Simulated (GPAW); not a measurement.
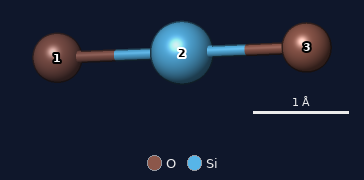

Figure 1. The structure as given in the input (ball-and-stick view, seen at a tilt; atoms are numbered from 1 in the order of the input). Bond lengths as drawn: O–Si 1.49 Å.

## Run report: SiO2, property calculation

- system: SiO2, SMILES O=[Si]=O
- method: PBE/dzp, scalar-relativistic datasets (GPAW 26.7.0)

The geometry comes from this level: GFN2-xTB.

**Input (calc.py)**
```python
import numpy as np
from ase import Atoms
from ase.units import Debye
from gpaw import GPAW

# Geometry
atoms = Atoms(["O", "Si", "O"],
    positions=[[  0.691230,   1.217290,   0.513740],
               [ -0.000730,   0.000440,  -0.000160],
               [ -0.690510,  -1.217740,  -0.513580]])
atoms.center(vacuum=4.5)

# GPAW settings
gpaw_calc = GPAW(mode="lcao", basis="dzp", h=0.2, maxiter=100, xc="PBE", txt="-")
atoms.calc = gpaw_calc

energy = atoms.get_potential_energy()
print(f"Energy: {energy:.5f} eV")
forces = atoms.get_forces()
print("Forces (eV/Ang)")
for symbol, f in zip(atoms.symbols, forces):
    print(f'{symbol:2} {f[0]:9.4f} {f[1]:9.4f} {f[2]:9.4f}')
dipole = atoms.get_dipole_moment() / Debye
print(f"Dipole: {np.linalg.norm(dipole):.3f} D")
homo, lumo = gpaw_calc.get_homo_lumo()
print(f"HOMO = {homo:.3f} eV")
print(f"LUMO                    {lumo:.3f} eV")
print(f"Gap                     {lumo - homo:.3f} eV")
```

Hardware: 1 thread of Arm Neoverse V1, 24 GiB of memory available, shared host.

Launch command:
```bash
python3 calc.py
```

**The program's output**
```
__  _  _
 | _ |_)|_||  |
 |__||  | ||/\| - 26.7.0

units:  Angstrom and eV
cores:  1
OpenMP: False

Versions:
  Python: 3.12.14
  ASE:    3.29.0
  Numpy:  2.5.5
  Scipy:  1.18.1
  Libxc:  7.0.0

        _gpaw.cpython-312-aarch64-linux-gnu.so

Input parameters:
  mode=LCAO(),
  basis={'default': 'dzp'},
  h=0.2,
  maxiter=100,
  xc=XC(name='PBE')
        .-------------------------.
       /|                         |
      / |                         |
     /  |                         |
    /   |                         |
   /    |                         |
  /     |                         |
 *      |                         |
 |      |           O             |
 |      |        Si               |
 |      |                         |
 |      |      O                  |
 |      .-------------------------.
 |     /                         /
 |    /                         /
 |   /                         /
 |  /                         /
 | /                         /
 |/                         /
 *-------------------------*

Atoms  # Å, Bohr magnetons
|   | symbol |        x |        y |        z |    initial magnetic moments |
|---|--------|----------|----------|----------|-----------------------------|
| 0 |      O | 5.881740 | 6.935030 | 5.527320 | ( 0.0000,  0.0000,  0.0000) |
| 1 |     Si | 5.189780 | 5.718180 | 5.013420 | ( 0.0000,  0.0000,  0.0000) |
| 2 |      O | 4.500000 | 4.500000 | 4.500000 | ( 0.0000,  0.0000,  0.0000) |

Unit cell  # Å
| periodic |         x |         y |         z |   lengths |    angles |
|----------|-----------|-----------|-----------|-----------|-----------|
|       no | 10.381740 |  0.000000 |  0.000000 | 10.381740 | 90.000000 |
|       no |  0.000000 | 11.435030 |  0.000000 | 11.435030 | 90.000000 |
|       no |  0.000000 |  0.000000 | 10.027320 | 10.027320 | 90.000000 |

Number of symmetries: 1
Symmetry operations  # r_c * U_cc + t_c -> r_c
|   | kind |            matrix            |
|---|------|------------------------------|
| 0 |  E   |  1, 0, 0,  0, 1, 0,  0, 0, 1 |

BZ-sampling:
  Number of BZ points: 1
  Number of IBZ points: 1

  Monkhorst-Pack size: [1, 1, 1]
  Monkhorst-Pack shift: [0, 0, 0]

K-points  # in reciprocal-cell coordinates
|   |                                coordinates |     weight |
|---|--------------------------------------------|------------|
| 0 | (  0.00000000,   0.00000000,   0.00000000) | 1.00000000 |

basis functions: 39
Spin-components: 1 (collinear spins)
Bands:           12
Projectors:      15
Spin-degeneracy: 2
Datatype:        <class 'float'>

  Storage: CPU
  Wave functions: 3_744 bytes (3_744 per core)

Parallelization:
  kpt:    1
  domain: 1
  band:   1

Density:
  Valence electrons: 16.0
  Components: 1
  Grid points: [52 56 52]
  Charge: 0.0  # |e|

Potential:
  Grid points: [52 56 52]

species:
  O:
    name:    Oxygen
    Z:       8.0
    valence: 6
    core:    2
    charge:  0.0  # [|e|]
    file:    O.PBE.gz
    compensation charges:
      type: gauss
      rc: 0.21  # [Å]
      lmax: 2
    cutoffs:
      filter: 1.17  # [Å]
      core: 0.83  # [Å]
    projectors
    | kind |    occ | energy [eV] | rcut [Å] |
    |------|--------|-------------|----------|
    |   2s |  2.000 |     -23.961 |    0.688 |
    |   2p |  4.000 |      -9.029 |    0.598 |
    |    s |        |       3.251 |    0.688 |
    |    p |        |      18.182 |    0.598 |
    |    d |        |       0.000 |    0.619 |

    LCAO basis set for O:
      Name: dzp
      File: O.dzp.basis.gz
      Number of radial functions: 5
      Number of spherical harmonics: 13
        l=0, rc=4.3438 Bohr: 2s-sz confined orbital
        l=1, rc=5.3906 Bohr: 2p-sz confined orbital
        l=0, rc=2.2969 Bohr: 2s-dz split-valence wave
        l=1, rc=2.8906 Bohr: 2p-dz split-valence wave
        l=2, rc=5.3906 Bohr: d-type Gaussian polarization
      Number of RI-basis functions 0

  Si:
    name:    Silicon
    Z:       14.0
    valence: 4
    core:    10
    charge:  0.0  # [|e|]
    file:    Si.PBE.gz
    compensation charges:
      type: gauss
      rc: 0.33  # [Å]
      lmax: 2
    cutoffs:
      filter: 1.86  # [Å]
      core: 2.06  # [Å]
    projectors
    | kind |    occ | energy [eV] | rcut [Å] |
    |------|--------|-------------|----------|
    |   3s |  2.000 |     -10.812 |    1.058 |
    |   3p |  2.000 |      -4.081 |    1.058 |
    |    s |        |      16.399 |    1.058 |
    |    p |        |      23.130 |    1.058 |
    |    d |        |       0.000 |    1.058 |

    LCAO basis set for Si:
      Name: dzp
      File: Si.dzp.basis.gz
      Number of radial functions: 5
      Number of spherical harmonics: 13
        l=0, rc=6.8594 Bohr: 3s-sz confined orbital
        l=1, rc=9.0625 Bohr: 3p-sz confined orbital
        l=0, rc=3.8906 Bohr: 3s-dz split-valence wave
        l=1, rc=5.2344 Bohr: 3p-dz split-valence wave
        l=2, rc=9.0625 Bohr: d-type Gaussian polarization
      Number of RI-basis functions 0

Reference energy: -11968.048852  # eV

eigensolver:
  <gpaw.new.lcao.eigensolver.LCAOEigensolver object at 0xe32a260a1130>
density mixing:
  MSR1-Mixer
  Pratt-step length: 0.05
  Maximum mixing coefficient: 0.75
  Old densities: 10
  SVD Regularization: 0.005
  Good broyden scale: 1.0
  Trust region scale: 1.0
  Backstep threshold: 4.0
  History deletion threshold: 6.0
  Fourier metric: weight=20.0, sigma=0.015

occupation numbers:
  # Zero width

FastPoissonSolver using
    Stencil: 6*3+1=19 point O(h^6) finite-difference Laplacian
    FFT axes: []
    FST axes: [np.int64(0), np.int64(2), np.int64(1)]

xc functional:
  name: PBE with 2 nearest neighbor stencil
interpolation: tri-quintic # 5. degree polynomial

        .-------------------------.
       /|                         |
      / |                         |
     /  |                         |
    /   |                         |
   /    |                         |
  /     |                         |
 *      |                         |
 |      |           O             |
 |      |        Si               |
 |      |                         |
 |      |      O                  |
 |      .-------------------------.
 |     /                         /
 |    /                         /
 |   /                         /
 |  /                         /
 | /                         /
 |/                         /
 *-------------------------*

Atoms  # Å, Bohr magnetons
|   | symbol |        x |        y |        z |    initial magnetic moments |
|---|--------|----------|----------|----------|-----------------------------|
| 0 |      O | 5.881740 | 6.935030 | 5.527320 | ( 0.0000,  0.0000,  0.0000) |
| 1 |     Si | 5.189780 | 5.718180 | 5.013420 | ( 0.0000,  0.0000,  0.0000) |
| 2 |      O | 4.500000 | 4.500000 | 4.500000 | ( 0.0000,  0.0000,  0.0000) |

Unit cell  # Å
| periodic |         x |         y |         z |   lengths |    angles |
|----------|-----------|-----------|-----------|-----------|-----------|
|       no | 10.381740 |  0.000000 |  0.000000 | 10.381740 | 90.000000 |
|       no |  0.000000 | 11.435030 |  0.000000 | 11.435030 | 90.000000 |
|       no |  0.000000 |  0.000000 | 10.027320 | 10.027320 | 90.000000 |

Number of symmetries: 1
Symmetry operations  # r_c * U_cc + t_c -> r_c
|   | kind |            matrix            |
|---|------|------------------------------|
| 0 |  E   |  1, 0, 0,  0, 1, 0,  0, 0, 1 |

BZ-sampling:
  Number of BZ points: 1
  Number of IBZ points: 1

  Monkhorst-Pack size: [1, 1, 1]
  Monkhorst-Pack shift: [0, 0, 0]

K-points  # in reciprocal-cell coordinates
|   |                                coordinates |     weight |
|---|--------------------------------------------|------------|
| 0 | (  0.00000000,   0.00000000,   0.00000000) | 1.00000000 |

basis functions: 39
Spin-components: 1 (collinear spins)
Bands:           12
Projectors:      15
Spin-degeneracy: 2
Datatype:        <class 'float'>

  Storage: CPU
  Wave functions: 3_744 bytes (3_744 per core)

Parallelization:
  kpt:    1
  domain: 1
  band:   1

Density:
  Valence electrons: 16.0
  Components: 1
  Grid points: [52 56 52]
  Charge: 0.0  # |e|

Potential:
  Grid points: [52 56 52]

species:
  O:
    name:    Oxygen
    Z:       8.0
    valence: 6
    core:    2
    charge:  0.0  # [|e|]
    file:    O.PBE.gz
    compensation charges:
      type: gauss
      rc: 0.21  # [Å]
      lmax: 2
    cutoffs:
      filter: 1.17  # [Å]
      core: 0.83  # [Å]
    projectors
    | kind |    occ | energy [eV] | rcut [Å] |
    |------|--------|-------------|----------|
    |   2s |  2.000 |     -23.961 |    0.688 |
    |   2p |  4.000 |      -9.029 |    0.598 |
    |    s |        |       3.251 |    0.688 |
    |    p |        |      18.182 |    0.598 |
    |    d |        |       0.000 |    0.619 |

    LCAO basis set for O:
      Name: dzp
      File: O.dzp.basis.gz
      Number of radial functions: 5
      Number of spherical harmonics: 13
        l=0, rc=4.3438 Bohr: 2s-sz confined orbital
        l=1, rc=5.3906 Bohr: 2p-sz confined orbital
        l=0, rc=2.2969 Bohr: 2s-dz split-valence wave
        l=1, rc=2.8906 Bohr: 2p-dz split-valence wave
        l=2, rc=5.3906 Bohr: d-type Gaussian polarization
      Number of RI-basis functions 0

  Si:
    name:    Silicon
    Z:       14.0
    valence: 4
    core:    10
    charge:  0.0  # [|e|]
    file:    Si.PBE.gz
    compensation charges:
      type: gauss
      rc: 0.33  # [Å]
      lmax: 2
    cutoffs:
      filter: 1.86  # [Å]
      core: 2.06  # [Å]
    projectors
    | kind |    occ | energy [eV] | rcut [Å] |
    |------|--------|-------------|----------|
    |   3s |  2.000 |     -10.812 |    1.058 |
    |   3p |  2.000 |      -4.081 |    1.058 |
    |    s |        |      16.399 |    1.058 |
    |    p |        |      23.130 |    1.058 |
    |    d |        |       0.000 |    1.058 |

    LCAO basis set for Si:
      Name: dzp
      File: Si.dzp.basis.gz
      Number of radial functions: 5
      Number of spherical harmonics: 13
        l=0, rc=6.8594 Bohr: 3s-sz confined orbital
        l=1, rc=9.0625 Bohr: 3p-sz confined orbital
        l=0, rc=3.8906 Bohr: 3s-dz split-valence wave
        l=1, rc=5.2344 Bohr: 3p-dz split-valence wave
        l=2, rc=9.0625 Bohr: d-type Gaussian polarization
      Number of RI-basis functions 0

Reference energy: -11968.048852  # eV

eigensolver:
  <gpaw.new.lcao.eigensolver.LCAOEigensolver object at 0xe32a23f0d730>
density mixing:
  MSR1-Mixer
  Pratt-step length: 0.05
  Maximum mixing coefficient: 0.75
  Old densities: 10
  SVD Regularization: 0.005
  Good broyden scale: 1.0
  Trust region scale: 1.0
  Backstep threshold: 4.0
  History deletion threshold: 6.0
  Fourier metric: weight=20.0, sigma=0.015

occupation numbers:
  # Zero width

FastPoissonSolver using
    Stencil: 6*3+1=19 point O(h^6) finite-difference Laplacian
    FFT axes: []
    FST axes: [np.int64(0), np.int64(2), np.int64(1)]

xc functional:
  name: PBE with 2 nearest neighbor stencil
interpolation: tri-quintic # 5. degree polynomial

Initialization done in: 2.396 s

convergence criteria:
- Maximum [total energy] change in last 3 cyles: 0.0005 eV / valence electron
- Maximum integral of absolute [dens]ity change: 0.0001 electrons / valence electron
- Maximum integral of absolute [eigenst]ate change: 4e-08 eV^2 / valence electron
maximum number of iterations: 100

SCF iterations
|iter     |     time |      energy | eigst |  dens |
|---------|----------|-------------|-------|-------|
|iter:   1| 00:00:03 |  -19.118407 |      c|       |
|iter:   2| 00:00:03 |  -18.128674 |      c| -0.67 |
|iter:   3| 00:00:03 |  -16.007199 |      c| -0.73 |
|iter:   4| 00:00:04 |  -15.955526 |      c| -1.30 |
|iter:   5| 00:00:04 |  -15.939873 |      c| -1.53 |
|iter:   6| 00:00:05 |  -15.939154 |      c| -2.43 |
|iter:   7| 00:00:05 |  -15.939158c|      c| -3.19 |
|iter:   8| 00:00:05 |  -15.939157c|      c| -3.81 |
|iter:   9| 00:00:06 |  -15.939157c|      c| -4.60c|

Converged in 9 steps
SCF loop duration: 2.863 s (0.318 s/step)
Energy contributions relative to reference atoms: (reference = -11968.048852)

Energy contributions:
  Kinetic:          27.432962
  Coulomb:         -24.716789
  Zero:              0.629867
  External:          0.000000
  Xc:              -19.285196
  Entropy:           0.000000
  Spinorbit:         0.000000
  ----------------------------
  Free energy:     -15.939157
  Extrapolated:    -15.939157

dipole moment: (-0.001022, 0.000621, -0.000226)  # |e|*Ang

Fermi level: -5.956
Eigenvalues  # (at kpt = [0.000, 0.000, 0.000])
| band index |      eig [eV] | occ [0-2] |
|------------|---------------|-----------|
|          0 |       -24.884 |     2.000 |
|          1 |       -24.179 |     2.000 |
|          2 |       -11.303 |     2.000 |
|          3 |        -9.443 |     2.000 |
|          4 |        -9.236 |     2.000 |
|          5 |        -9.234 |     2.000 |
|          6 |        -8.134 |     2.000 |
|          7 |        -8.131 |     2.000 |
|          8 |        -3.781 |     0.000 |
|          9 |        -1.194 |     0.000 |
|         10 |        -1.193 |     0.000 |
|         11 |         4.068 |     0.000 |

Gap: 4.351 eV
Transition (v -> c):
  (s=0, k=0, n=7, [0.00, 0.00, 0.00]) -> (s=0, k=0, n=8, [0.00, 0.00, 0.00])
No difference between direct/indirect transitions
vacuum-level: 0.000  # V
Energy: -15.93916 eV

Forces  # eV/Ang
|        x |        y |        z |
|----------|----------|----------|
|  1.50790 |  2.70553 |  1.19712 |  # O    0
|  0.00243 |  0.00569 |  0.00207 |  # Si   1
| -1.51045 | -2.71084 | -1.19918 |  # O    2

Force computation time: 0.086  # s
Forces (eV/Ang)
O     1.5079    2.7055    1.1971
Si    0.0024    0.0057    0.0021
O    -1.5104   -2.7108   -1.1992
Dipole: 0.006 D
HOMO = -8.131 eV
LUMO                    -3.781 eV
Gap                     4.351 eV
```

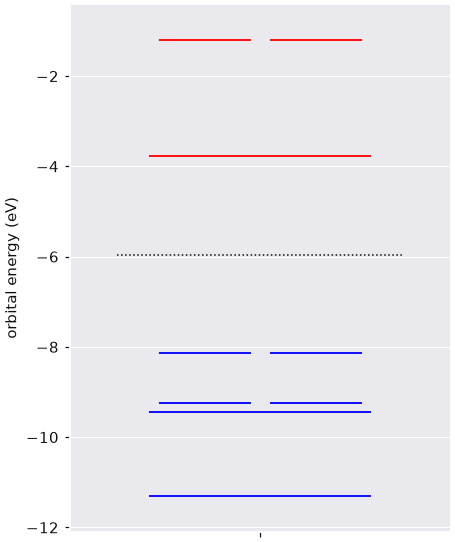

Figure 2. Orbital energies near the frontier; the dotted line parts filled from empty levels, and levels within 0.02 eV of each other stand side by side. Highest filled −8.13 eV, lowest empty −3.78 eV, 4.35 eV apart.

**Key numbers**

| quantity | value |
| --- | --- |
| outcome | converged |
| energy relative to the program's reference atoms | −15.9392 eV |
| basis functions | 39 |
| largest force | 3.327 eV/Å |
| HOMO | −8.13 eV |
| LUMO | −3.78 eV |
| dipole moment | 0.01 D |
| wall time | 6.1 s |
| peak memory | 0.41 GiB |
